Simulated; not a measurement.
# Y3Sb2: a trial structure relaxed

Where does Y3Sb2 go from the start given, Mg3P2 type (Pn-3m, No. 224)?

Program: an electronic-structure code. Level of theory: DFT PBE, scalar-relativistic, plane waves, PAW. These are calculated values, not measurements.

## Step 1: Starting point

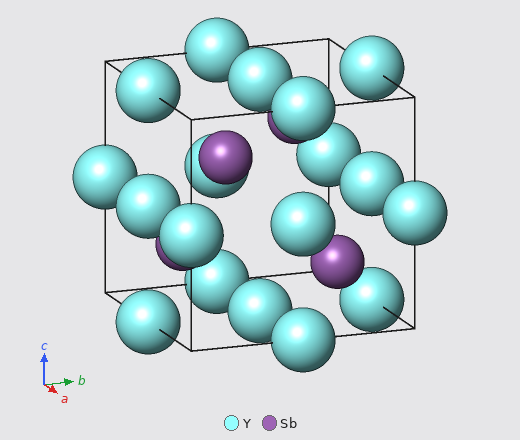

The starting structure, seen slightly off an axis (yttrium light teal, antimony purple). Atoms on the faces are drawn again on the opposite ones.

Structure file:

```xyz
10
Lattice="6.7808 0.0000 0.0000 0.0000 6.7808 0.0000 0.0000 0.0000 6.7808" Properties=species:S:1:pos:R:3 pbc="T T T"
Y     0.0000    3.3904    3.3904
Y     0.0000    3.3904    0.0000
Y     3.3904    0.0000    3.3904
Y     0.0000    0.0000    3.3904
Y     3.3904    0.0000    0.0000
Y     3.3904    3.3904    0.0000
Sb    1.6952    1.6952    1.6952
Sb    1.6952    5.0856    5.0856
Sb    5.0856    5.0856    1.6952
Sb    5.0856    1.6952    5.0856
```

## Step 2: Probe: one point at the start

The input, input.yaml:

```yaml
crystal:
  lattice:
    - [6.7807509792, 0.0, 0.0]
    - [0.0, 6.7807509792, 0.0]
    - [0.0, 0.0, 6.7807509792]
  atoms:
    - { symbol: "Y", position: [0.0, 0.5, 0.5] }
    - { symbol: "Y", position: [0.0, 0.5, 0.0] }
    - { symbol: "Y", position: [0.5, 0.0, 0.5] }
    - { symbol: "Y", position: [0.0, 0.0, 0.5] }
    - { symbol: "Y", position: [0.5, 0.0, 0.0] }
    - { symbol: "Y", position: [0.5, 0.5, 0.0] }
    - { symbol: Sb, position: [0.25, 0.25, 0.25] }
    - { symbol: Sb, position: [0.25, 0.75, 0.75] }
    - { symbol: Sb, position: [0.75, 0.75, 0.25] }
    - { symbol: Sb, position: [0.75, 0.25, 0.75] }
basis:
  ecutwfc: 420
kpoints:
  mp_grid: { grid: [4, 4, 4] }
hamiltonian:
  xc: pbe
scf:
  occupations: { method: gaussian, width: 0.1 }
  lower_state_search: "off"
output:
  forces: true
  stress: true
  eigenvalues: true
```

Command:

```
$ dft run input.yaml --threads 1 --pin off --max-ram 2560MiB --backend cpu --events-out ev --progress --plain --runs-dir out
```

The log of the run, cut to the lines that bear on the results:

```text
Warning: RAYON_NUM_THREADS=1 ignored (pool sized by the plan → 1); use --threads N
[...]
Pseudopotentials: kind: paw
Pseudopotential: Y, paw, valence charge 11, recommended cutoff 420 eV (normal), Y.paw
Pseudopotential: Sb, paw, valence charge 15, recommended cutoff 420 eV (normal), Sb.paw
Functional definition: PBE
[...]
Crystal: 10 atoms, lattice volume = 311.769 Å³
Basis set: ecut = 420 eV, 6043 PW (Γ), exchange–correlation on 96×96×96 points (8 copies of the dense FFT grid, shifted against one another)
Bands: 76, of which v1, the nominal top of the filled ones, is band 63 counted from 1 (62 counted from 0)
Symmetry: 48 space group operations
Space group: Pn-3m (ITA 224), of the structure as read, at distance tolerance 6.8e-5 Å
k-points: 10 of 64
[...]
SCF iter   1: F=—  HF=-49034.317214 eV  |F-HF|=—  |Δ(HF+E_count)|=         —  Δρ=3.20e-3  dr2=7.73e-2  ethr=1.77e-3  ⟨swp⟩=6.2  Hψ=2939  notcnv=0
[...]
SCF iter   7: F=-49034.303197 eV  HF=-49034.303197 eV  |F-HF|=2.65e-8  |Δ(HF+E_count)|=   1.46e-7  Δρ=4.23e-6  dr2=3.82e-8  ethr=7.94e-11  ⟨swp⟩=9.8  Hψ=3049  notcnv=0
[...]
SCF converged after 7 iterations
Free energy (F): -49034.303197 eV
[...]
E sigma→0 (E₀):  -49034.270097 eV
Entropy (-TS):   -0.066201 eV (-6.620 meV/atom)
Fermi energy:    9.588195 eV
[...]
--- Forces (eV/Å), atoms counted from 1 ---
  atom   1  Y     -0.00000000     0.00000000     0.00000000
  atom   2  Y     -0.00000000    -0.00000000     0.00000000
  atom   3  Y     -0.00000000     0.00000000    -0.00000000
  atom   4  Y      0.00000000    -0.00000000    -0.00000000
  atom   5  Y      0.00000000     0.00000000    -0.00000000
  atom   6  Y      0.00000000     0.00000000    -0.00000000
  atom   7  Sb     0.00000000     0.00000000    -0.00000000
  atom   8  Sb     0.00000000    -0.00000000     0.00000000
[...]
--- Stress (GPa, compression-positive) ---
        9.161082       0.000000       0.000000
        0.000000       9.161082       0.000000
        0.000000       0.000000       9.161082
  P = ⅓ Tr σ = 9.1611 GPa (91.611 kbar)
--- Band table (eV; the first three rows and the last of 10) ---
[...]
```

It took 14 s on 1 thread of Arm Neoverse V1, shared host; peak memory 0.59 GiB.

Read-out: pressure 9.2 GPa, largest force 0.00 eV/Å, gap on this mesh none (metal). With stress or forces this large, a rough relaxation on a coarse mesh goes ahead of the careful one.

## Step 3: A loose first relaxation

Edit input.yaml of step 2 so:

```diff
@@ -29 +29,6 @@
   eigenvalues: true
+relax:
+  adjacent_minimum: "off"
+  f_tol: 0.04
+  max_steps: 70
+  cell: { stress_tol: 0.4 }
```

Command:

```
$ dft run input.yaml --threads 1 --pin off --max-ram 2560MiB --backend cpu --events-out ev --progress --plain --runs-dir out
```

The log of the run:

```text
Warning: RAYON_NUM_THREADS=1 ignored (pool sized by the plan → 1); use --threads N
Engine: dft, aarch64-unknown-linux-gnu
[... 4 set-up lines as earlier in the session ...]
  parameter kappa = 0.804
  parameter beta = 0.06672455060314922
  exchange = pbe_x(kappa = kappa, mu = beta*pi^2/3)
  correlation = pbe_c(beta = beta)
Crystal: 10 atoms, lattice volume = 311.769 Å³
Basis set: ecut = 420 eV, 6043 PW (Γ), exchange–correlation on 96×96×96 points (8 copies of the dense FFT grid, shifted against one another)
Bands: 76, of which v1, the nominal top of the filled ones, is band 63 counted from 1 (62 counted from 0)
[... 2 set-up lines as earlier in the session ...]
k-points: 10 of 64
Non-local potential: Y, projectors of the file, l = 0: 3, l = 1: 2, l = 2: 2, l = 3: 1
Non-local potential: Sb, projectors of the file, l = 0: 2, l = 1: 2, l = 2: 2, l = 3: 2
PAW form: soft (Blöchl's): semilocal exchange-correlation on the pseudo side does not see the compensation charge
PAW one-centre angular grid: Y, 590 points (default); XC on 64 Gauss nodes
PAW one-centre angular grid: Sb, 590 points (default); XC on 64 Gauss nodes
Initial density: superposition of atomic densities (neutral atoms: chi_scale 0, normalization atom), corrected by the library's trained network
Initial wavefunctions: pseudopotential atomic-orbital guess
Functional: x = pbe(κ = 0.804, μ = 0.2195149727645171), c = pbe(β = 0.06672455060314922)
SCF iter   1: F=—  HF=-49034.317214 eV  |F-HF|=—  |Δ(HF+E_count)|=         —  Δρ=3.20e-3  dr2=7.73e-2  ethr=1.77e-3  ⟨swp⟩=6.2  Hψ=2939  notcnv=0
preconditioner: auto → LDOS  [metal: Δε(μ)=0.075 eV  Ē_g=5.251 eV  σ=0.100 eV  W_gap=0.38  n_scr=80 (ndim 8)  ℏωp=13.0 eV  f_vac=0.015  D(μ)=12.29/eV (n_scr^D=92)  β→1.0]
SCF iter   2: F=—  HF=-49034.301427 eV  |F-HF|=—  |Δ(HF+E_count)|=   1.58e-2  Δρ=1.24e-3  dr2=5.36e-3  ethr=6.14e-5  ⟨swp⟩=2.0  Hψ=1053  notcnv=0
SCF iter   3: F=—  HF=-49034.303234 eV  |F-HF|=—  |Δ(HF+E_count)|=   1.81e-3  Δρ=4.57e-4  dr2=8.47e-4  ethr=4.25e-6  ⟨swp⟩=2.0  Hψ=1075  notcnv=0
SCF iter   4: F=—  HF=-49034.303305 eV  |F-HF|=—  |Δ(HF+E_count)|=   7.14e-5  Δρ=1.27e-4  dr2=2.70e-5  ethr=6.72e-7  ⟨swp⟩=3.0  Hψ=1475  notcnv=0
SCF iter   5: F=—  HF=-49034.303194 eV  |F-HF|=—  |Δ(HF+E_count)|=   1.11e-4  Δρ=3.44e-5  dr2=2.03e-6  ethr=2.14e-8  ⟨swp⟩=2.0  Hψ=1361  notcnv=0
SCF iter   6: F=—  HF=-49034.303197 eV  |F-HF|=—  |Δ(HF+E_count)|=   3.02e-6  Δρ=1.18e-5  dr2=2.97e-7  ethr=1.61e-9  ⟨swp⟩=2.0  Hψ=1297  notcnv=0
SCF iter   7: F=-49034.303197 eV  HF=-49034.303197 eV  |F-HF|=2.65e-8  |Δ(HF+E_count)|=   1.46e-7  Δρ=4.23e-6  dr2=3.82e-8  ethr=7.94e-11  ⟨swp⟩=9.8  Hψ=3049  notcnv=0
SCF 1 converged in 7 iterations: F = -49034.303197 eV  dr2 = 3.82e-8
relax step   1: F+E_penalty+E_count = -49034.30319733 eV  Δ(F+E_penalty+E_count) = +0.000e0 eV  max|allowed force component| = 1.793e-18 eV/Å  Δτ_max = 0.0000 Å  P = +9.161 GPa  Ω = 311.769 Å³  (7 SCF iters, dr2 threshold 1.00e-7 eV, accepted)
Crystal: 10 atoms, lattice volume = 359.625 Å³
Basis set: ecut = 420 eV, 7075 PW (Γ), exchange–correlation on 96×96×96 points (8 copies of the dense FFT grid, shifted against one another)
Initial density: handed on by an earlier stage of this run
Initial wavefunctions: those handed on with the density
iter 1 solved again at ethr=3.49e-4 eV; its pass at ethr=3.10e-3 eV (dr2=4.39e-1 eV) is discarded
SCF iter   1: F=—  HF=-49035.615968 eV  |F-HF|=—  |Δ(HF+E_count)|=         —  Δρ=6.21e-3  dr2=4.45e-1  ethr=3.49e-4  ⟨swp⟩=1.1  Hψ=3899  notcnv=0
preconditioner: auto → LDOS  [metal: Δε(μ)=0.019 eV  Ē_g=5.004 eV  σ=0.100 eV  W_gap=0.11  n_scr=80 (ndim 8)  ℏωp=12.1 eV  f_vac=0.034  D(μ)=13.55/eV (n_scr^D=92)  β→1.0]
SCF iter   2: F=—  HF=-49035.496369 eV  |F-HF|=—  |Δ(HF+E_count)|=   1.20e-1  Δρ=2.54e-3  dr2=4.09e-2  ethr=3.49e-4  ⟨swp⟩=2.8  Hψ=1109  notcnv=0
SCF iter   3: F=—  HF=-49035.492340 eV  |F-HF|=—  |Δ(HF+E_count)|=   4.03e-3  Δρ=1.13e-3  dr2=9.15e-3  ethr=3.24e-5  ⟨swp⟩=2.0  Hψ=1398  notcnv=0
SCF iter   4: F=—  HF=-49035.491563 eV  |F-HF|=—  |Δ(HF+E_count)|=   7.76e-4  Δρ=4.77e-4  dr2=1.92e-3  ethr=7.27e-6  ⟨swp⟩=2.0  Hψ=1301  notcnv=0
SCF iter   5: F=—  HF=-49035.491238 eV  |F-HF|=—  |Δ(HF+E_count)|=   3.25e-4  Δρ=1.11e-4  dr2=1.11e-4  ethr=1.52e-6  ⟨swp⟩=2.0  Hψ=922  notcnv=0
SCF iter   6: F=—  HF=-49035.491099 eV  |F-HF|=—  |Δ(HF+E_count)|=   1.40e-4  Δρ=2.06e-5  dr2=2.80e-6  ethr=8.79e-8  ⟨swp⟩=2.0  Hψ=940  notcnv=0
SCF iter   7: F=-49035.491101 eV  HF=-49035.491100 eV  |F-HF|=9.02e-8  |Δ(HF+E_count)|=   1.73e-6  Δρ=4.35e-6  dr2=7.84e-8  ethr=7.94e-10  ⟨swp⟩=9.8  Hψ=3186  notcnv=0
the search or the solves at the SCF's close seem to have found levels that the self-consistency loop had missed (the run counts 2). By its estimate they hold under 1e-12 electrons; where the run keeps them, the occupations were computed again with them
SCF 2 converged in 7 iterations: F = -49035.491101 eV  dr2 = 7.84e-8
relax step   2: F+E_penalty+E_count = -49035.49110053 eV  Δ(F+E_penalty+E_count) = -1.188e0 eV  max|allowed force component| = 1.057e-17 eV/Å  Δτ_max = 0.0000 Å  P = -0.121 GPa  Ω = 359.625 Å³  energy of the carried Pulay correction = -3.907e-3 eV  (7 SCF iters, dr2 threshold 1.00e-6 eV, accepted)
Initial wavefunctions: pseudopotential atomic-orbital guess (no wavefunctions were taken with the density)
iter 1 solved again at ethr=2.71e-7 eV; its pass at ethr=3.10e-3 eV (dr2=3.41e-4 eV) is discarded
SCF iter   1: F=—  HF=-49035.493988 eV  |F-HF|=—  |Δ(HF+E_count)|=         —  Δρ=6.56e-5  dr2=1.36e-6  ethr=2.71e-7  ⟨swp⟩=3.8  Hψ=4818  notcnv=0
preconditioner: auto → LDOS  [metal: Δε(μ)=0.030 eV  Ē_g=4.919 eV  σ=0.100 eV  W_gap=0.17  n_scr=80 (ndim 8)  ℏωp=12.1 eV  f_vac=0.024  D(μ)=15.84/eV (n_scr^D=146)  β→1.0]
SCF iter   2: F=—  HF=-49035.494351 eV  |F-HF|=—  |Δ(HF+E_count)|=   3.63e-4  Δρ=7.05e-6  dr2=9.08e-8  ethr=1.08e-9  ⟨swp⟩=2.6  Hψ=1421  notcnv=0
SCF iter   3: F=—  HF=-49035.494351 eV  |F-HF|=—  |Δ(HF+E_count)|=   1.69e-8  Δρ=2.51e-6  dr2=2.38e-8  ethr=5.08e-12  ⟨swp⟩=8.6  Hψ=3295  notcnv=0
SCF iter   4: F=-49035.494351 eV  HF=-49035.494351 eV  |F-HF|=1.15e-9  |Δ(HF+E_count)|=   7.58e-9  Δρ=7.13e-7  dr2=2.41e-9  ethr=5.08e-12  ⟨swp⟩=4.8  Hψ=2280  notcnv=0
SCF 3 converged in 4 iterations: F = -49035.494351 eV  dr2 = 2.41e-9
relax step   3: F+E_penalty+E_count = -49035.49435090 eV  Δ(F+E_penalty+E_count) = -3.250e-3 eV  max|allowed force component| = 9.584e-18 eV/Å  Δτ_max = 0.0000 Å  P = -0.120 GPa  Ω = 359.625 Å³  stress off target by 1.20e-1 GPa  SCF on the basis re-selected at this cell (its energy is not comparable with the rows above)  (4 SCF iters)
basis re-selected at this cell: Δ(F+E_penalty+E_count) = -3.250e-3 eV, ΔP = +0.001 GPa vs the last step (what re-selecting the basis moved, of the pressure what is left beyond the Pulay correction that the steps carried, after the strain that the cell walked since its last selection, with what the two solves' SCF thresholds leave and, on support functions, any second-order correction that the steps lacked; it is no measure of the basis error at this ecutwfc). This SCF's stress stands 1.20e-1 GPa from its target on what of the cell is left free (relax.cell.stress_tol is 4.00e-1 GPa) and its largest allowed force component is 9.58e-18 eV/Å (relax.f_tol is 4.00e-2 eV/Å): within both
SCF converged after 4 iterations
Free energy (F): -49035.494351 eV
Harris-Foulkes:  -49035.494351 eV  (|F-HF|=1.15e-9)
Internal energy: -49035.415132 eV  (E = F + TS)
E sigma→0 (E₀):  -49035.454742 eV
Entropy (-TS):   -0.079218 eV (-7.922 meV/atom)
Fermi energy:    8.060310 eV
--- Per-component energies (eV) ---
  E_band       = -1613.227175
  E_kinetic    = 2663.248319
  E_local      = -12140.353635  (includes V_loc(G=0)·N_el)
  E_nonlocal   = 1753.853025
  E_hartree    = 5001.048037
  E_xc         = -1593.519875
  E_vxc        = -1579.651104  (∫ρ·V_xc dr)
  E_paw        = -35262.016699  (= ΣΔE_a)
  E_vpaw       = -2312.421367  (= ΣTr[D̂ρ^β])
  E_aug_tail   = 0.000012  (compensation charges beyond the density's cutoff)
  E_ewald      = -9457.674317
  E_smearing   = -0.079218  (= −TS)
  E_closure    = 0.000000  (closes the sum)
  Σ components = -49035.494351   (vs F -49035.494351, Δ=0.00e0)
--- Forces (eV/Å), atoms counted from 1 ---
  atom   1  Y     -0.00000000     0.00000000    -0.00000000
  atom   2  Y      0.00000000    -0.00000000     0.00000000
  atom   3  Y     -0.00000000     0.00000000    -0.00000000
  atom   4  Y      0.00000000    -0.00000000     0.00000000
  atom   5  Y      0.00000000    -0.00000000     0.00000000
  atom   6  Y     -0.00000000     0.00000000    -0.00000000
  atom   7  Sb    -0.00000000     0.00000000     0.00000000
  atom   8  Sb     0.00000000     0.00000000    -0.00000000
  atom   9  Sb    -0.00000000    -0.00000000     0.00000000
  atom  10  Sb    -0.00000000     0.00000000    -0.00000000
  max |Σ_I F_I| component: 1.30e-18 eV/Å
--- Stress (GPa, compression-positive) ---
       -0.120397       0.000000      -0.000000
        0.000000      -0.120397       0.000000
       -0.000000       0.000000      -0.120397
  P = ⅓ Tr σ = -0.1204 GPa (-1.204 kbar)
--- Band table (eV; the first three rows and the last of 10) ---
  k-point 0: bands = ["-35.1343", "-35.1213", "-35.1213", "-35.0973", "-35.0973", "-35.0853", "-20.4412", "-20.4412", "-20.4412", "-20.4382", "-20.4382", "-20.4382", "-20.4326", "-20.4326", "-20.4011", "-20.4011", "-20.4011", "-20.3995", "-20.3958", "-20.3958", "-20.3958", "-20.3952", "-20.3952", "-20.3947", "-20.3947", "-20.3947", "-15.2866", "-15.2866", "-15.2866", "-15.2723", "-15.2723", "-15.2723", "-15.1812", "-15.1812", "-15.1812", "-15.1554", "-15.1554", "-15.1554", "-14.9392", "-14.9392", "-14.9392", "-14.9308", "-14.9308", "-14.9308", "-1.6034", "-0.9267", "-0.9267", "-0.9267", "3.9378", "3.9378", "5.0097", "5.3032", "5.3032", "5.3032", "5.9702", "5.9702", "5.9702", "6.7759", "6.7759", "6.7759", "7.3677", "7.3677", "7.4686", "7.4686", "7.4686", "7.8576", "7.9504", "8.9478", "9.7716", "9.7716", "9.9205", "9.9205", "10.2167", "10.2167", "10.2167", "10.2225"]
  k-point 1: bands = ["-35.1319", "-35.1227", "-35.1178", "-35.1009", "-35.0961", "-35.0876", "-20.4409", "-20.4409", "-20.4400", "-20.4385", "-20.4385", "-20.4374", "-20.4339", "-20.4335", "-20.4011", "-20.4011", "-20.4008", "-20.3997", "-20.3957", "-20.3957", "-20.3957", "-20.3953", "-20.3951", "-20.3948", "-20.3948", "-20.3947", "-15.2843", "-15.2843", "-15.2711", "-15.2711", "-15.2462", "-15.2237", "-15.1816", "-15.1805", "-15.1805", "-15.1594", "-15.1594", "-15.1502", "-14.9874", "-14.9823", "-14.9384", "-14.9384", "-14.9320", "-14.9320", "-1.5083", "-1.0303", "-0.9259", "-0.9259", "4.0610", "4.1754", "4.9687", "5.1576", "5.3956", "5.3956", "5.5512", "5.8969", "5.8969", "6.3025", "6.6215", "6.6215", "7.6237", "7.6346", "7.6734", "7.6917", "7.6917", "8.0014", "8.2984", "9.4576", "9.7143", "9.7272", "9.8535", "10.0220", "10.0220", "10.1297", "10.1567", "10.1914"]
  k-point 2: bands = ["-35.1268", "-35.1268", "-35.1093", "-35.1093", "-35.0924", "-35.0924", "-20.4405", "-20.4405", "-20.4390", "-20.4390", "-20.4369", "-20.4369", "-20.4355", "-20.4355", "-20.4010", "-20.4010", "-20.4003", "-20.4003", "-20.3956", "-20.3956", "-20.3955", "-20.3955", "-20.3949", "-20.3949", "-20.3949", "-20.3949", "-15.2817", "-15.2817", "-15.2702", "-15.2702", "-15.1898", "-15.1898", "-15.1789", "-15.1789", "-15.1644", "-15.1644", "-15.1045", "-15.1045", "-15.0945", "-15.0945", "-14.9371", "-14.9371", "-14.9336", "-14.9336", "-1.2735", "-1.2735", "-0.9251", "-0.9251", "4.4291", "4.4291", "4.7969", "4.7969", "5.5501", "5.5501", "5.6151", "5.6151", "5.7599", "5.7599", "6.5089", "6.5089", "7.8899", "7.8899", "7.9059", "7.9059", "7.9485", "7.9485", "9.1461", "9.1461", "9.7812", "9.7812", "10.0067", "10.0067", "10.0140", "10.0140", "10.2319", "10.2319"]
  k-point 9: bands = ["-35.1097", "-35.1097", "-35.1097", "-35.1094", "-35.1094", "-35.1094", "-20.4406", "-20.4406", "-20.4406", "-20.4402", "-20.4402", "-20.4340", "-20.4340", "-20.4340", "-20.4008", "-20.4008", "-20.4008", "-20.4002", "-20.3954", "-20.3954", "-20.3952", "-20.3952", "-20.3952", "-20.3950", "-20.3950", "-20.3950", "-15.2042", "-15.1827", "-15.1778", "-15.1778", "-15.1570", "-15.1570", "-15.1193", "-15.1193", "-15.1193", "-15.1116", "-15.1116", "-15.1116", "-15.1083", "-15.1083", "-15.1083", "-15.0868", "-15.0868", "-15.0868", "-1.1013", "-1.1013", "-1.1013", "-1.0185", "4.3486", "4.3486", "4.3486", "5.3666", "5.5159", "5.5159", "5.5159", "5.7197", "5.7197", "6.4366", "6.4366", "6.4366", "8.5348", "8.5348", "8.5348", "8.7808", "8.7808", "8.7808", "9.0963", "9.2441", "9.2441", "9.5796", "9.5796", "9.5796", "9.6350", "9.6350", "9.6350", "9.7177"]
--- Relaxed structure (2 steps of the walk, 2 accepted, 1 SCFs on fresh bases) ---
  F+E_penalty+E_count = -49035.49435090 eV   max|allowed force component| = 9.584e-18 eV/Å   (the final SCF, on the basis selected at the relaxed cell)
  cell:  # Å, volume = 359.6245 Å³
    - [7.111312589436, 6.29137115166497e-33, 2.0543252740130515e-33]
    - [6.29137115166497e-33, 7.111312589436, -5.135813185032629e-34]
    - [2.0543252740130515e-33, -5.135813185032629e-34, 7.111312589436]
  atoms:
    - { symbol: Y, position: [1.252094524271814e-34, 0.49999999999999994, 0.49999999999999994] }
    - { symbol: Y, position: [1.4177781097142088e-34, 0.49999999999999994, 2.0592102762126253e-35] }
    - { symbol: Y, position: [0.49999999999999994, -4.266352325141673e-35, 0.49999999999999994] }
    - { symbol: Y, position: [1.062741855194791e-34, -2.372825634371444e-35, 0.49999999999999994] }
    - { symbol: Y, position: [0.49999999999999994, -4.266352325141675e-35, -4.80482397782946e-35] }
    - { symbol: Y, position: [0.49999999999999994, 0.49999999999999994, 2.769282785251461e-35] }
    - { symbol: Sb, position: [0.24999999999999997, 0.24999999999999997, 0.24999999999999997] }
    - { symbol: Sb, position: [0.24999999999999997, 0.75, 0.75] }
    - { symbol: Sb, position: [0.75, 0.75, 0.24999999999999997] }
    - { symbol: Sb, position: [0.75, 0.24999999999999997, 0.75] }
```

Wall time 51 s (1 thread of Arm Neoverse V1, shared host); peak memory 0.63 GiB.

Step by step:

```csv
step,energy from step 1 (eV/cell),largest force component (eV/Å),pressure (GPa),volume (Å³)
1,0.0000,0.0000,9.16,311.77
2,-1.1879,0.0000,-0.12,359.62
3,-1.1912,0.0000,-0.12,359.62
```

Step 1 is the start. Step 3 repeats the geometry before it on a plane-wave basis chosen anew for that cell, so its energy need not be comparable with the rows above.

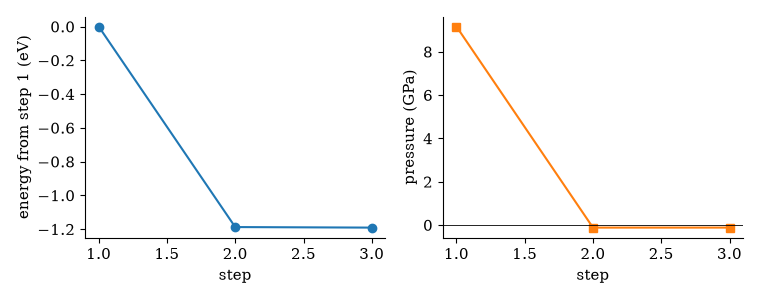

Energy and pressure along the relaxation.

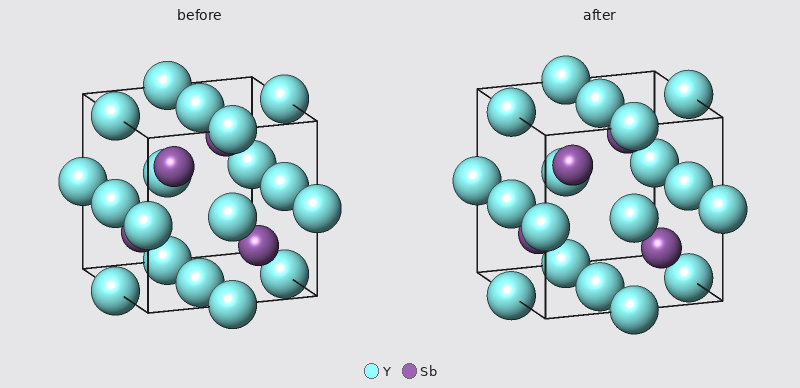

The structure before (left) and after (right) the relaxation, drawn at the same scale.

|  | before | after | change |
| --- | --- | --- | --- |
| a (Å) | 6.781 | 7.111 | +4.9 % |
| b (Å) | 6.781 | 7.111 | +4.9 % |
| c (Å) | 6.781 | 7.111 | +4.9 % |
| volume (Å³/atom) | 31.18 | 35.96 | +15.3 % |
| shortest distance (Å) | 2.936 | 3.079 | +4.9 % |
| space group (0.01 Å) | Pn-3m | Pn-3m | same |

Forces and stress were held to the start's 48 operations: a distortion of lower symmetry was not tested.

[end of part 1 of 2]
